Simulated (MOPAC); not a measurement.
# CH2BrI (bromoiodomethane) at PM7

What is the vertical ionisation energy of CH2BrI (bromoiodomethane) at PM7? 

The calculation is run with MOPAC 23.2.5.

11 further runs of the same task are left out: 11 set aside as unsound or not needed.

### Step 1. Starting point

CH2BrI has 5 atoms, charge 0, and is taken as a singlet. As SMILES, `BrCI`. The shape was relaxed beforehand at PM7.

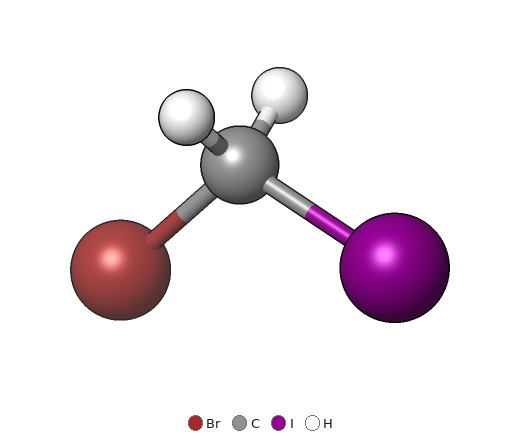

The structure, seen from a chosen angle (bromine red, carbon grey, iodine purple, hydrogen white).

### Step 2. Vibrational wavenumbers at PM7

calc.mop reads:

```
PM7 FORCE THERMO(200,600,200) AUX(PRECISION=6) THREADS=1
CH2BrI frequencies
BrCI
Br    -1.826063 +1    -0.104607 +1     0.345786 +1
C      0.035701 +1     0.076607 +1    -0.184976 +1
I      1.442365 +1    -0.795469 +1     1.191112 +1
H      0.254086 +1     1.148339 +1    -0.264289 +1
H      0.152547 +1    -0.421137 +1    -1.155111 +1
```

Started as:

```sh
$ mopac calc.mop
```

calc.out:

```text
MOPAC v23.2.5
PM7 CALCULATION RESULTS
[...]
           Empirical Formula: C H2 Br I  =     5 atoms
      MOLECULAR POINT GROUP   :   Cs
[...]
 DIPOLE           X         Y         Z       TOTAL
 POINT-CHG.     1.097    -0.764     0.000     1.337
 HYBRID        -0.199    -0.640     0.000     0.670
 SUM            0.898    -1.405     0.000     1.667
          GRADIENT NORM =   0.03859
[...]
          ZERO POINT ENERGY      16.087 KCAL/MOL
[...]
 FREQUENCY           163.75         Br1 -- C 2         +22.8% (134.0%)     25.5%
[...]
 FREQUENCY           591.86         Br1 -- C 2         +29.4% (123.6%)     38.8%
[...]
 FREQUENCY          1253.86         C 2 -- H 4         +47.4% ( 68.5%)      0.0%
[...]
 FREQUENCY          1282.21         C 2 -- H 5         +46.7% ( 60.1%)      1.9%
[...]
 FREQUENCY          2629.48         C 2 -- H 5         +49.0% ( 72.6%)     97.6%
[...]
 FREQUENCY          2691.69         C 2 -- H 5         +49.7% ( 69.1%)     97.0%
[...]
   TEMP. (K)   PARTITION FUNCTION   H.O.F.    ENTHALPY  HEAT CAPACITY ENTROPY
                                   KCAL/MOL   CAL/MOLE    CAL/K/MOL  CAL/K/MOL
 298.00  VIB.     0.2063D+01                   635.5664     4.9586     3.5721
         ROT.     0.2083D+06                   888.2803     2.9808    27.3180
         INT.     0.4299D+06                  1523.8467     7.9394    30.8901
         TRA.     0.3173D+28                  1480.4672     4.9680    42.0773
         TOT.                       14.016    3004.3139    12.9074    72.9674
 200.00  VIB.     0.1479D+01                   252.9905     2.8795     2.0429
         ROT.     0.1146D+06                   596.1613     2.9808    26.1293
[...]
           FORCE CONSTANT IN CARTESIAN COORDINATES (Millidynes/A)
    ATOM   CHEMICAL       X               Y               Z
   NUMBER   SYMBOL  FORCE CONSTANT  FORCE CONSTANT  FORCE CONSTANT
      1      Br        3.500724        0.358648        0.267320
      2       C        4.082422        4.378931        5.588329
      3       I        0.861682        2.841609        0.228305
      4       H        1.053598        1.456366        2.844059
      5       H        1.053595        1.456354        2.844074
[...]
 * JOB ENDED NORMALLY *
[...]
```

It took 0.1 s on 1 thread of Arm Neoverse V2, shared host.

### Step 3. The doublet cation: the energy at PM7

ch2bri.mop reads:

```
pm7 1scf doublet charge=1 uhf disp aux(precision=6) t=10m threads=1
CH2BrI, PM7

Br -1.826063 1 -0.104607 1 0.345786 1
C 0.035701 1 0.076607 1 -0.184976 1
I 1.442365 1 -0.795469 1 1.191112 1
H 0.254086 1 1.148339 1 -0.264289 1
H 0.152547 1 -0.421137 1 -1.155111 1
```

Started as:

```sh
$ mopac ch2bri.mop
```

ch2bri.out, shortened:

```text
MOPAC v23.2.5
PM7 CALCULATION RESULTS
[...]
           Empirical Formula: C H2 Br I  =     5 atoms
      MOLECULAR POINT GROUP   :   Cs
[...]
     SCF FIELD WAS ACHIEVED
[...]
                              SUM =        223.43805 KCAL/MOL = FINAL HEAT OF FORMATION
          TOTAL ENERGY            =       -586.47790 EV
          ELECTRONIC ENERGY       =      -1325.59090 EV
          CORE-CORE REPULSION     =        739.11300 EV
          COSMO AREA              =        116.96 SQUARE ANGSTROMS
          COSMO VOLUME            =        105.92 CUBIC ANGSTROMS
          IONIZATION POTENTIAL    =         14.375381 EV
          ALPHA SOMO LUMO (EV)    =        -14.375 -5.436
          BETA  SOMO LUMO (EV)    =        -14.405 -8.864
          NO. OF ALPHA ELECTRONS  =         10
          NO. OF BETA  ELECTRONS  =          9
          MOLECULAR WEIGHT        =        220.8353         POINT GROUP:  Cs
[...]
                             CARTESIAN COORDINATES
   1   Br       -1.826063000    -0.104607000     0.345786000
   2    C        0.035701000     0.076607000    -0.184976000
   3    I        1.442365000    -0.795469000     1.191112000
   4    H        0.254086000     1.148339000    -0.264289000
   5    H        0.152547000    -0.421137000    -1.155111000
           Empirical Formula: C H2 Br I  =     5 atoms
      MOLECULAR POINT GROUP   :   Cs
[...]
              NET ATOMIC CHARGES AND DIPOLE CONTRIBUTIONS
  ATOM NO.   TYPE          CHARGE      No. of ELECS.   s-Pop       p-Pop       d-Pop
    1         Br           0.090482        6.9095     1.96045     4.94498     0.00409
    2          C          -0.478483        4.4785     1.15728     3.32121
    3          I           0.964243        6.0358     1.93517     4.09125     0.00934
    4          H           0.211883        0.7881     0.78812
    5          H           0.211875        0.7881     0.78813
 DIPOLE           X         Y         Z       TOTAL
 POINT-CHG.     5.393    -0.824     0.838     5.519
 HYBRID        -0.246     0.317    -0.530     0.664
 SUM            5.147    -0.507     0.308     5.181
[...]
                    (S**2)  =    0.753579
[...]
 * JOB ENDED NORMALLY *
[...]
```

Run time: 0.04 s. Hardware: 1 thread of Arm Neoverse V2, shared host.

### Step 4. Summary of results

Level: PM7.

| quantity | value |
| --- | --- |
| run 2, PM7: heat of formation | 14.0 kcal/mol |
| run 2, PM7: lowest harmonic wavenumber | 164 cm⁻¹ |
| run 2, PM7: highest harmonic wavenumber | 2692 cm⁻¹ |
| run 2, PM7: zero-point energy | 67.3 kJ/mol |
| doublet cation: total energy | -21.55267 Eh |
| doublet cation: HOMO energy (over α and β) | -14.38 eV |
| doublet cation: LUMO energy (over α and β) | -8.86 eV |
| doublet cation: dispersion energy | -0.54 kJ/mol |
| doublet cation: heat of formation | 223.4 kcal/mol |
| doublet cation: ⟨S²⟩ | 0.754 |
| vertical ionisation energy (to the doublet cation) | 9.081 eV |

**Reading.** Removing an electron at fixed nuclei costs 9.08 eV (876 kJ/mol). All 9 modes (run 2, PM7) are real, so the shape is a minimum at this level.
